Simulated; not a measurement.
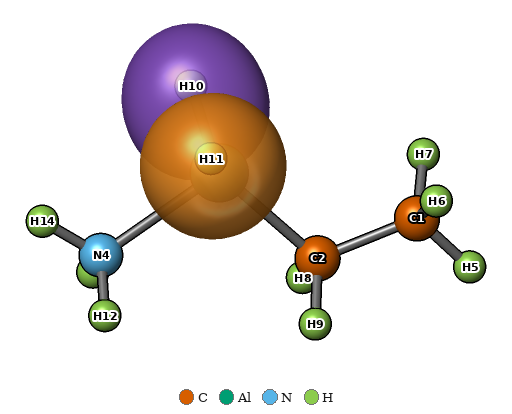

Figure. C2H10AlN. The HOMO−1 at ±0.15 Å⁻³ᐟ² (orange and purple are the two phases), seen at an oblique angle.

Geometry: B3LYP-D3(BJ)/6-311G**.

These are results of isolated molecule in a Gaussian basis; Kohn-Sham density functional theory, functional PBE0, not measurements.

```xyz
14

C    -0.1755    1.4870    0.5484
C     0.4672    0.1287    0.2018
Al    0.1100   -0.4968   -1.6538
N     1.1509   -2.3130   -1.6454
H     0.0373    1.8064    1.5751
H    -1.2647    1.4519    0.4426
H     0.1845    2.2799   -0.1154
H     1.5527    0.1983    0.3643
H     0.1115   -0.6252    0.9192
H     0.8938    0.2276   -2.8510
H    -1.3557   -1.0575   -1.9847
H     0.7872   -2.9450   -0.9357
H     2.1406   -2.1719   -1.4558
H     1.0736   -2.7826   -2.5446
```

### Where does this orbital lie, and at what energy?

Its weight (Hirshfeld) is mainly on Al3 (about 35 %), H10 (about 30 %) and H11 (about 30 %). Its energy is −7.25 eV.

Time and hardware: the run behind this (14 atoms in its input) took 15 s of wall time on 2 threads of Intel Xeon at 2.5 GHz (Skylake/Cascade Lake). The host was shared, so the time is rough. The program was a development build.
